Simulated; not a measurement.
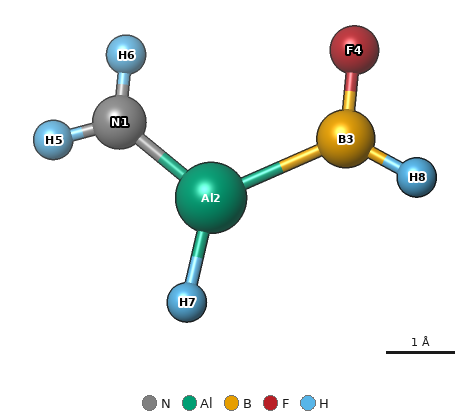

**Figure 1.** The structure as given in the input (ball-and-stick view, seen at a tilt; atoms are numbered from 1 in the order of the input). Sticks mark near contacts.

## Geometry relaxation of AlBNH$_{4}$F

The run: geometry relaxation of AlBNH$_{4}$F. Method and program: MP2/6-31G*, RHF.

The geometry comes from this level: PBE0-D4/def2-TZVP. Figures and captions count atoms from 1; the log counts them from 0 in places.

## The input
```yaml
basis:
  gaussian:
    orbitals: "6-31G*"
crystal:
  periodic: [false, false, false]
  atoms:
    - {symbol: "N", position_ang: [-1.034900, 1.238000, 0.178100]}
    - {symbol: Al, position_ang: [0.358400, 0.247200, 0.637000]}
    - {symbol: B, position_ang: [0.824000, -1.438600, -0.645900]}
    - {symbol: F, position_ang: [0.022100, -1.693000, -1.675500]}
    - {symbol: H, position_ang: [-1.365500, 2.050100, 0.674400]}
    - {symbol: H, position_ang: [-1.614500, 1.063500, -0.627700]}
    - {symbol: H, position_ang: [1.149400, 0.679500, 1.946200]}
    - {symbol: H, position_ang: [1.753200, -2.203800, -0.542400]}
output: {orbitals: {seedname: orbitals}}
correlation:
  method: mp2
relax:
  f_tol: 0.002
```

Command:
```bash
dft run input.yaml --threads 1 --pin off --max-ram 3480MiB --events-out events.jsonl --progress --plain --runs-dir runs
```

## Output
```
The last accepted step is kept in runs//last_step.txt (removed where the run ends without a failure and the disk answers)
Functional definition: HF
  name "HF"
  exchange = exact_x
  correlation = 0
these checks for a lower state are left out or cut short: cluster_reference
765 factors; integrals over basis functions are off by at most 3.7e-4 eV
mean field evaluation 1: about -11502.8916 eV, gradient 3.9e1 eV
mean field evaluation 2: about -11502.9324 eV, gradient 4.0e1 eV
mean field evaluation 4: about -11506.4568 eV, gradient 2.8e0 eV
mean field evaluation 8: about -11506.4973 eV, gradient 1.3e-1 eV
mean field -11506.49735773 eV, -422.8559785126 hartree, gradient 6.2e-6 eV, S^2 0.000000; 0 other end points of the search recorded, 0 dependent functions left out
8 core orbitals not correlated: weight in the atoms' cores, before any rotation towards them, 1.000 or more for the frozen orbitals, at most 0.000 for the correlated occupied ones
reference -11506.49735773 eV, -422.8559785126 hartree; 11, 11 occupied and 53, 53 virtual orbitals, 765 factors
second order -12.51752607 eV of doubles, -0.00000000 eV of singles
the calculation of the forces begins
relax step   1: F+E_penalty+E_count = -11519.01488380 eV  Δ(F+E_penalty+E_count) = +0.000e0 eV  max|allowed force component| = 5.407e-1 eV/Å  Δτ_max = 0.0000 Å  (47 SCF iters, accepted)
these checks for a lower state are left out or cut short: starts, cluster_reference, orbital_swaps, neighbouring_geometries, increment
765 factors; integrals over basis functions are off by at most 3.8e-4 eV
mean field evaluation 16: about -11506.4274 eV, gradient 1.7e-3 eV
mean field -11506.48892125 eV, -422.8556684777 hartree, gradient 7.3e-7 eV, S^2 0.000000; 0 other end points of the search recorded, 0 dependent functions left out
[... from here on the field's lines of each further geometry are left out, up to the last ...]
relax step   2: F+E_penalty+E_count = -11519.02425469 eV  Δ(F+E_penalty+E_count) = -9.371e-3 eV  max|allowed force component| = 2.301e-1 eV/Å  Δτ_max = 0.0108 Å  (48 SCF iters, accepted)
relax step   3: F+E_penalty+E_count = -11519.02560165 eV  Δ(F+E_penalty+E_count) = -1.347e-3 eV  max|allowed force component| = 5.230e-2 eV/Å  Δτ_max = 0.0117 Å  (49 SCF iters, accepted)
relax step   4: F+E_penalty+E_count = -11519.02562982 eV  Δ(F+E_penalty+E_count) = -2.817e-5 eV  max|allowed force component| = 5.238e-2 eV/Å  Δτ_max = 0.0022 Å  (33 SCF iters, accepted)
relax step   5: F+E_penalty+E_count = -11519.02506580 eV  Δ(F+E_penalty+E_count) = +5.640e-4 eV  max|allowed force component| = 1.414e-1 eV/Å  Δτ_max = 0.0251 Å  (48 SCF iters, rejected (line search))
relax step   6: F+E_penalty+E_count = -11519.02597736 eV  Δ(F+E_penalty+E_count) = -3.475e-4 eV  max|allowed force component| = 1.369e-2 eV/Å  Δτ_max = 0.0125 Å  (48 SCF iters, accepted)
relax step   7: F+E_penalty+E_count = -11519.02595334 eV  Δ(F+E_penalty+E_count) = +2.402e-5 eV  max|allowed force component| = 2.959e-2 eV/Å  Δτ_max = 0.0124 Å  (34 SCF iters, rejected (line search))
relax step   8: F+E_penalty+E_count = -11519.02607156 eV  Δ(F+E_penalty+E_count) = -9.420e-5 eV  max|allowed force component| = 4.075e-3 eV/Å  Δτ_max = 0.0062 Å  (34 SCF iters, accepted)
relax step   9: F+E_penalty+E_count = -11519.02608482 eV  Δ(F+E_penalty+E_count) = -1.326e-5 eV  max|allowed force component| = 1.311e-3 eV/Å  Δτ_max = 0.0054 Å  (34 SCF iters, accepted)
relax step  10: F+E_penalty+E_count = -11519.02609110 eV  Δ(F+E_penalty+E_count) = -6.275e-6 eV  max|allowed force component| = 1.917e-3 eV/Å  Δτ_max = 0.0067 Å  (35 SCF iters, accepted)
relax step  11: F+E_penalty+E_count = -11519.02609611 eV  Δ(F+E_penalty+E_count) = -5.017e-6 eV  max|allowed force component| = 2.412e-3 eV/Å  Δτ_max = 0.0068 Å  (34 SCF iters, accepted)
relax step  12: F+E_penalty+E_count = -11519.02609417 eV  Δ(F+E_penalty+E_count) = +1.938e-6 eV  max|allowed force component| = 1.213e-2 eV/Å  Δτ_max = 0.0172 Å  (34 SCF iters, rejected (line search))
relax step  13: F+E_penalty+E_count = -11519.02609467 eV  Δ(F+E_penalty+E_count) = +1.441e-6 eV  max|allowed force component| = 8.403e-3 eV/Å  Δτ_max = 0.0084 Å  (35 SCF iters, rejected (line search))
relax step  14: F+E_penalty+E_count = -11519.02610015 eV  Δ(F+E_penalty+E_count) = -4.042e-6 eV  max|allowed force component| = 4.363e-3 eV/Å  Δτ_max = 0.0041 Å  (34 SCF iters, accepted)
relax step  15: F+E_penalty+E_count = -11519.02610466 eV  Δ(F+E_penalty+E_count) = -4.504e-6 eV  max|allowed force component| = 5.916e-3 eV/Å  Δτ_max = 0.0148 Å  (34 SCF iters, accepted)
relax step  16: F+E_penalty+E_count = -11519.02610525 eV  Δ(F+E_penalty+E_count) = -5.957e-7 eV  max|allowed force component| = 3.888e-3 eV/Å  Δτ_max = 0.0032 Å  (33 SCF iters, accepted)
relax step  17: F+E_penalty+E_count = -11519.02610543 eV  Δ(F+E_penalty+E_count) = -1.755e-7 eV  max|allowed force component| = 3.118e-3 eV/Å  Δτ_max = 0.0003 Å  (30 SCF iters, accepted)
8 core orbitals not correlated: weight in the atoms' cores, before any rotation towards them, 1.000 or more for the frozen orbitals, at most 0.000 for the correlated occupied ones
reference -11506.48158811 eV, -422.8553989899 hartree; 11, 11 occupied and 53, 53 virtual orbitals, 765 factors
second order -12.54451770 eV of doubles, -0.00000000 eV of singles
the calculation of the forces begins
relax step  18: F+E_penalty+E_count = -11519.02610582 eV  Δ(F+E_penalty+E_count) = -3.870e-7 eV  max|allowed force component| = 7.181e-4 eV/Å  Δτ_max = 0.0009 Å  (34 SCF iters, accepted)
```

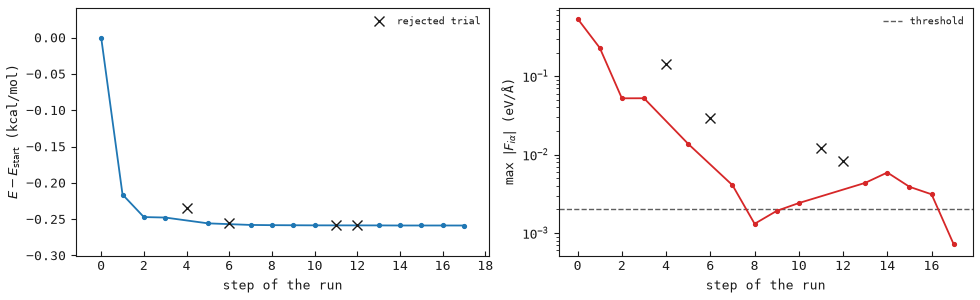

**Figure 2.** Progress of the relaxation, step by step (the first geometry is step 0 here and step 1 in the log).

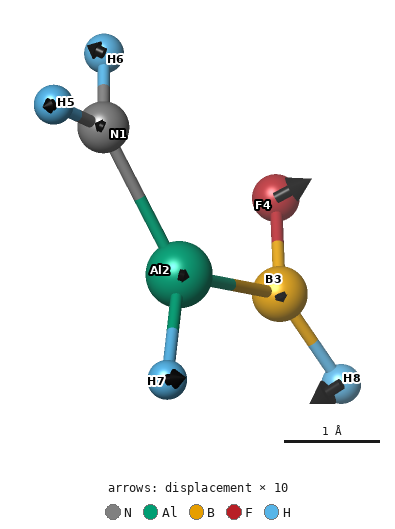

**Figure 3.** The starting structure with the displacements as black arrows, magnified 10 times (ball-and-stick view, seen at a tilt). The two geometries are laid on each other by the best rigid fit. Over 17 geometry steps the energy falls by 0.26 kcal/mol. The largest force component goes from 0.54 to 0.00072 eV/Å. The line search rejected the trial steps at points 4, 6, 11, 12 (counted from 0) and went back. F4 moves most after the best rigid fit: 0.044 Å. Largest moves by element: F 0.044 Å, H 0.042 Å, Al 0.012 Å, N 0.010 Å, B 0.010 Å. Among the contacts that change: B3–F4 1.330 → 1.346 Å, N1–Al2 1.770 → 1.786 Å, N1–H5 1.008 → 1.014 Å, B3–H8 1.208 → 1.202 Å. (Atoms are counted from 1 in the order of the input.)

```
these checks for a lower state are left out or cut short: cluster_reference
765 factors; integrals over basis functions are off by at most 3.7e-4 eV
mean field -11506.48158811 eV, -422.8553989899 hartree, gradient 1.3e-6 eV, S^2 0.000000; 1 other end points of the search recorded, 0 dependent functions left out
8 core orbitals not correlated: weight in the atoms' cores, before any rotation towards them, 1.000 or more for the frozen orbitals, at most 0.000 for the correlated occupied ones
reference -11506.48158811 eV, -422.8553989899 hartree; 11, 11 occupied and 53, 53 virtual orbitals, 765 factors
second order -12.54451770 eV of doubles, -0.00000000 eV of singles
the calculation of the forces begins
Total energy: -11519.02610582 eV, -423.3164015124 hartree
Atom 0 at    -1.044949     1.238452     0.180062 Å, force     0.000222    -0.000353     0.000019 eV/Å
Atom 1 at     0.368347     0.244999     0.631689 Å, force     0.000011     0.000109    -0.000158 eV/Å
Atom 2 at     0.831398    -1.443981    -0.642816 Å, force    -0.000360    -0.000572    -0.000718 eV/Å
Atom 3 at     0.043567    -1.675071    -1.709337 Å, force     0.000409     0.000352     0.000683 eV/Å
Atom 4 at    -1.371873     2.053708     0.686190 Å, force    -0.000033     0.000054     0.000012 eV/Å
Atom 5 at    -1.635064     1.061954    -0.625044 Å, force    -0.000149     0.000173    -0.000000 eV/Å
Atom 6 at     1.166848     0.690819     1.937241 Å, force    -0.000026    -0.000055    -0.000033 eV/Å
Atom 7 at     1.733926    -2.227981    -0.513785 Å, force    -0.000075     0.000293     0.000195 eV/Å
Dipole moment:    -0.165979     0.160212    -0.007835 e Å
Checks for a lower state left out: cluster_reference
```

## Trajectory as extended XYZ (Å, eV, eV/Å), 18 frames, from step=1 to step=18
```
8
Properties=species:S:1:pos:R:3:forces:R:3 step=1 energy=-11519.01488
N    -1.0349    1.2380    0.1781   -0.0820   0.0523  -0.0336
Al    0.3584    0.2472    0.6370    0.3015  -0.2655   0.0408
B     0.8240   -1.4386   -0.6459    0.4973   0.0403   0.5200
F     0.0221   -1.6930   -1.6755   -0.4382  -0.1161  -0.5407
H    -1.3655    2.0501    0.6744   -0.0830   0.2382   0.1620
H    -1.6145    1.0635   -0.6277   -0.1572  -0.0599  -0.2311
H     1.1494    0.6795    1.9462    0.0297   0.0235   0.0572
H     1.7532   -2.2038   -0.5424   -0.0681   0.0870   0.0253
8
Properties=species:S:1:pos:R:3:forces:R:3 step=2 energy=-11519.02426
N    -1.0371    1.2405    0.1777   -0.1041   0.0692  -0.0372
Al    0.3627    0.2433    0.6354    0.1304  -0.1075   0.0367
B     0.8258   -1.4423   -0.6461    0.2178   0.0385   0.2301
F     0.0209   -1.6978   -1.6851   -0.1689  -0.0545  -0.2141
H    -1.3677    2.0553    0.6796   -0.0099   0.0471   0.0371
H    -1.6211    1.0660   -0.6309   -0.0304  -0.0130  -0.0466
H     1.1538    0.6791    1.9487    0.0044   0.0000   0.0022
H     1.7548   -2.2013   -0.5350   -0.0393   0.0202  -0.0082
8
Properties=species:S:1:pos:R:3:forces:R:3 step=3 energy=-11519.02560
N    -1.0436    1.2439    0.1790   -0.0146   0.0043  -0.0227
Al    0.3617    0.2402    0.6333    0.0312   0.0215  -0.0020
B     0.8373   -1.4409   -0.6476   -0.0504  -0.0327   0.0523
F     0.0194   -1.7056   -1.6829    0.0122   0.0054  -0.0266
H    -1.3694    2.0611    0.6832    0.0093  -0.0160   0.0039
H    -1.6266    1.0755   -0.6334    0.0055  -0.0002   0.0123
H     1.1547    0.6739    1.9467   -0.0073  -0.0015   0.0008
H     1.7587   -2.2052   -0.5341    0.0140   0.0192  -0.0179
8
Properties=species:S:1:pos:R:3:forces:R:3 step=4 energy=-11519.02563
N    -1.0439    1.2442    0.1788   -0.0091   0.0018  -0.0192
Al    0.3612    0.2402    0.6328    0.0302   0.0203  -0.0031
B     0.8372   -1.4411   -0.6478   -0.0437  -0.0374   0.0524
F     0.0205   -1.7075   -1.6834    0.0070   0.0082  -0.0283
H    -1.3685    2.0610    0.6843    0.0053  -0.0106   0.0049
H    -1.6276    1.0770   -0.6332    0.0034  -0.0010   0.0091
H     1.1541    0.6737    1.9464   -0.0076  -0.0019  -0.0003
H     1.7591   -2.2047   -0.5337    0.0144   0.0206  -0.0156
8
Properties=species:S:1:pos:R:3:forces:R:3 step=5 energy=-11519.02507 accepted=F
N    -1.0428    1.2474    0.1759    0.0083  -0.0307   0.0009
Al    0.3608    0.2390    0.6328   -0.0492   0.0104   0.0180
B     0.8287   -1.4519   -0.6372   -0.0135   0.0502  -0.1414
F     0.0354   -1.6957   -1.6998    0.0368  -0.0025   0.0951
H    -1.3627    2.0657    0.6824    0.0081  -0.0166  -0.0119
H    -1.6415    1.0693   -0.6234    0.0265   0.0123   0.0207
H     1.1570    0.6766    1.9432   -0.0010   0.0057  -0.0088
H     1.7573   -2.2074   -0.5296   -0.0160  -0.0289   0.0273
8
Properties=species:S:1:pos:R:3:forces:R:3 step=6 energy=-11519.02598
N    -1.0392    1.2427    0.1756   -0.0006  -0.0010   0.0098
Al    0.3662    0.2407    0.6343   -0.0126   0.0137   0.0051
B     0.8328   -1.4454   -0.6435    0.0115  -0.0055  -0.0048
F     0.0220   -1.6975   -1.6878   -0.0026   0.0024   0.0014
H    -1.3673    2.0553    0.6854    0.0079  -0.0039  -0.0024
H    -1.6276    1.0717   -0.6316   -0.0039  -0.0049  -0.0119
H     1.1499    0.6851    1.9493    0.0084  -0.0100  -0.0035
H     1.7555   -2.2097   -0.5374   -0.0080   0.0093   0.0063
8
Properties=species:S:1:pos:R:3:forces:R:3 step=7 energy=-11519.02595 accepted=F
N    -1.0410    1.2385    0.1746    0.0296  -0.0107   0.0212
Al    0.3681    0.2444    0.6392   -0.0110  -0.0172  -0.0270
B     0.8304   -1.4404   -0.6417    0.0122  -0.0073   0.0050
F     0.0204   -1.6852   -1.6885   -0.0008   0.0013  -0.0008
H    -1.3698    2.0540    0.6789   -0.0173   0.0081  -0.0098
H    -1.6247    1.0603   -0.6349   -0.0008   0.0091   0.0078
H     1.1603    0.6815    1.9511   -0.0037   0.0091   0.0032
H     1.7484   -2.2103   -0.5346   -0.0082   0.0076   0.0005
8
Properties=species:S:1:pos:R:3:forces:R:3 step=8 energy=-11519.02607
N    -1.0412    1.2419    0.1766    0.0009  -0.0009   0.0020
Al    0.3652    0.2414    0.6348   -0.0025   0.0020  -0.0004
B     0.8321   -1.4441   -0.6433    0.0036  -0.0018  -0.0004
F     0.0234   -1.6958   -1.6893    0.0000   0.0008   0.0003
H    -1.3680    2.0568    0.6835    0.0012  -0.0004  -0.0004
H    -1.6278    1.0699   -0.6319   -0.0009  -0.0013  -0.0019
H     1.1547    0.6815    1.9478    0.0017  -0.0022  -0.0009
H     1.7539   -2.2087   -0.5340   -0.0041   0.0037   0.0017
8
Properties=species:S:1:pos:R:3:forces:R:3 step=9 energy=-11519.02608
N    -1.0420    1.2414    0.1773   -0.0001  -0.0001   0.0002
Al    0.3654    0.2421    0.6343    0.0000  -0.0005  -0.0006
B     0.8318   -1.4437   -0.6432    0.0005  -0.0003   0.0006
F     0.0265   -1.6928   -1.6925    0.0005   0.0002  -0.0003
H    -1.3686    2.0569    0.6834   -0.0001  -0.0002   0.0000
H    -1.6291    1.0683   -0.6308    0.0000   0.0000   0.0000
H     1.1574    0.6816    1.9460    0.0004   0.0002  -0.0001
H     1.7509   -2.2109   -0.5302   -0.0013   0.0007   0.0002
8
Properties=species:S:1:pos:R:3:forces:R:3 step=10 energy=-11519.02609
N    -1.0429    1.2408    0.1780   -0.0005   0.0006  -0.0006
Al    0.3659    0.2429    0.6337    0.0009  -0.0019  -0.0003
B     0.8315   -1.4435   -0.6431   -0.0015   0.0008  -0.0006
F     0.0304   -1.6889   -1.6964    0.0013   0.0000   0.0006
H    -1.3693    2.0565    0.6836   -0.0009  -0.0001   0.0001
H    -1.6306    1.0666   -0.6294    0.0005   0.0008   0.0011
H     1.1601    0.6827    1.9438   -0.0004   0.0017   0.0003
H     1.7471   -2.2141   -0.5260    0.0005  -0.0019  -0.0007
8
Properties=species:S:1:pos:R:3:forces:R:3 step=11 energy=-11519.02610
N    -1.0436    1.2401    0.1786   -0.0002   0.0006  -0.0005
Al    0.3666    0.2436    0.6331    0.0010  -0.0019  -0.0003
B     0.8314   -1.4434   -0.6430   -0.0021   0.0003  -0.0007
F     0.0342   -1.6848   -1.7003    0.0017   0.0001   0.0008
H    -1.3703    2.0557    0.6843   -0.0011   0.0002  -0.0001
H    -1.6317    1.0650   -0.6283    0.0003   0.0011   0.0014
H     1.1625    0.6846    1.9418   -0.0007   0.0021   0.0006
H     1.7431   -2.2179   -0.5220    0.0012  -0.0024  -0.0012
8
Properties=species:S:1:pos:R:3:forces:R:3 step=12 energy=-11519.02609 accepted=F
N    -1.0453    1.2382    0.1802    0.0014  -0.0001  -0.0006
Al    0.3681    0.2450    0.6319   -0.0013  -0.0035   0.0027
B     0.8306   -1.4443   -0.6420    0.0028   0.0048  -0.0121
F     0.0438   -1.6742   -1.7098    0.0034  -0.0021   0.0080
H    -1.3717    2.0542    0.6855   -0.0013   0.0004  -0.0003
H    -1.6352    1.0612   -0.6250   -0.0002   0.0013   0.0014
H     1.1678    0.6900    1.9370   -0.0007   0.0021   0.0003
H     1.7341   -2.2273   -0.5135   -0.0041  -0.0029   0.0008
8
Properties=species:S:1:pos:R:3:forces:R:3 step=13 energy=-11519.02609 accepted=F
N    -1.0443    1.2392    0.1794    0.0003  -0.0001   0.0002
Al    0.3673    0.2440    0.6325    0.0033   0.0039  -0.0022
B     0.8321   -1.4432   -0.6435   -0.0082  -0.0084   0.0043
F     0.0387   -1.6800   -1.7046    0.0041   0.0024  -0.0002
H    -1.3709    2.0547    0.6853   -0.0005  -0.0007   0.0002
H    -1.6334    1.0636   -0.6266   -0.0005   0.0004  -0.0002
H     1.1644    0.6881    1.9395   -0.0005  -0.0003   0.0008
H     1.7384   -2.2235   -0.5178    0.0021   0.0027  -0.0029
8
Properties=species:S:1:pos:R:3:forces:R:3 step=14 energy=-11519.02610
N    -1.0437    1.2398    0.1789   -0.0002  -0.0005   0.0000
Al    0.3671    0.2438    0.6327   -0.0008  -0.0004   0.0017
B     0.8313   -1.4441   -0.6427    0.0018   0.0023  -0.0044
F     0.0365   -1.6824   -1.7025    0.0002  -0.0006   0.0019
H    -1.3706    2.0550    0.6851    0.0002   0.0000  -0.0003
H    -1.6326    1.0646   -0.6274   -0.0004   0.0004   0.0000
H     1.1630    0.6869    1.9407    0.0003   0.0003   0.0000
H     1.7411   -2.2206   -0.5205   -0.0011  -0.0015   0.0011
8
Properties=species:S:1:pos:R:3:forces:R:3 step=15 energy=-11519.02611
N    -1.0453    1.2381    0.1803    0.0012  -0.0006  -0.0001
Al    0.3687    0.2453    0.6314   -0.0005   0.0007   0.0012
B     0.8314   -1.4439   -0.6427   -0.0020  -0.0031  -0.0057
F     0.0448   -1.6734   -1.7107    0.0050   0.0006   0.0059
H    -1.3722    2.0534    0.6864   -0.0003  -0.0001  -0.0002
H    -1.6355    1.0613   -0.6246   -0.0006   0.0005   0.0000
H     1.1676    0.6915    1.9365    0.0001   0.0001  -0.0001
H     1.7325   -2.2295   -0.5123   -0.0029   0.0019  -0.0010
8
Properties=species:S:1:pos:R:3:forces:R:3 step=16 energy=-11519.02611
N    -1.0449    1.2385    0.1800    0.0006  -0.0007   0.0001
Al    0.3683    0.2449    0.6317   -0.0001   0.0009   0.0007
B     0.8314   -1.4439   -0.6428   -0.0015  -0.0023  -0.0039
F     0.0431   -1.6753   -1.7090    0.0033   0.0006   0.0039
H    -1.3718    2.0538    0.6861   -0.0001  -0.0001  -0.0002
H    -1.6349    1.0620   -0.6252   -0.0005   0.0004  -0.0001
H     1.1666    0.6906    1.9374    0.0001  -0.0001   0.0000
H     1.7343   -2.2276   -0.5141   -0.0017   0.0012  -0.0005
8
Properties=species:S:1:pos:R:3:forces:R:3 step=17 energy=-11519.02611
N    -1.0449    1.2385    0.1800    0.0005  -0.0006   0.0001
Al    0.3683    0.2449    0.6318    0.0000   0.0008   0.0004
B     0.8314   -1.4439   -0.6428   -0.0013  -0.0019  -0.0031
F     0.0430   -1.6755   -1.7088    0.0026   0.0005   0.0031
H    -1.3718    2.0538    0.6861   -0.0001  -0.0001  -0.0001
H    -1.6348    1.0621   -0.6252   -0.0005   0.0004  -0.0001
H     1.1666    0.6905    1.9375    0.0000  -0.0001   0.0000
H     1.7345   -2.2275   -0.5142   -0.0013   0.0010  -0.0003
8
Properties=species:S:1:pos:R:3:forces:R:3 step=18 energy=-11519.02611
N    -1.0449    1.2385    0.1801    0.0002  -0.0004   0.0000
Al    0.3683    0.2450    0.6317    0.0000   0.0001  -0.0002
B     0.8314   -1.4440   -0.6428   -0.0004  -0.0006  -0.0007
F     0.0436   -1.6751   -1.7093    0.0004   0.0004   0.0007
H    -1.3719    2.0537    0.6862    0.0000   0.0001   0.0000
H    -1.6351    1.0620   -0.6250   -0.0001   0.0002   0.0000
H     1.1668    0.6908    1.9372    0.0000  -0.0001   0.0000
H     1.7339   -2.2280   -0.5138   -0.0001   0.0003   0.0002
```

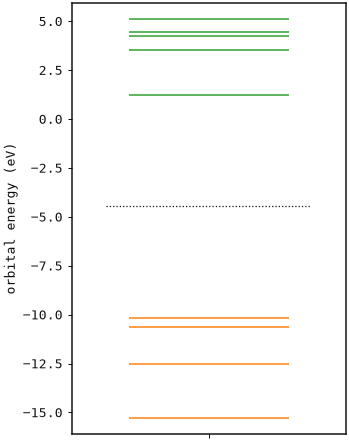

**Figure 4.** Orbital energies near the frontier (SCF reference); the dotted line parts filled from empty levels, and levels within 0.02 eV of each other stand side by side. Highest filled −10.16 eV, lowest empty 1.23 eV, 11.39 eV apart.

## Key numbers

| quantity | value |
| --- | --- |
| outcome | converged |
| total energy | −423.316402 hartree |
| SCF energy | −422.855399 hartree |
| MP2 energy | −423.316402 hartree |
| correlation energy | −0.461003 hartree |
| basis functions | 72 |
| largest force | 0.001 eV/Å |
| SCF solution under orbital rotations | stable |
| HOMO of the SCF reference | −10.16 eV |
| LUMO of the SCF reference | 1.23 eV |
| hardware | 1 thread of Arm Neoverse V2, 24 GiB of memory available, shared host |
| wall time | 38 s |
| peak memory | 0.15 GiB |
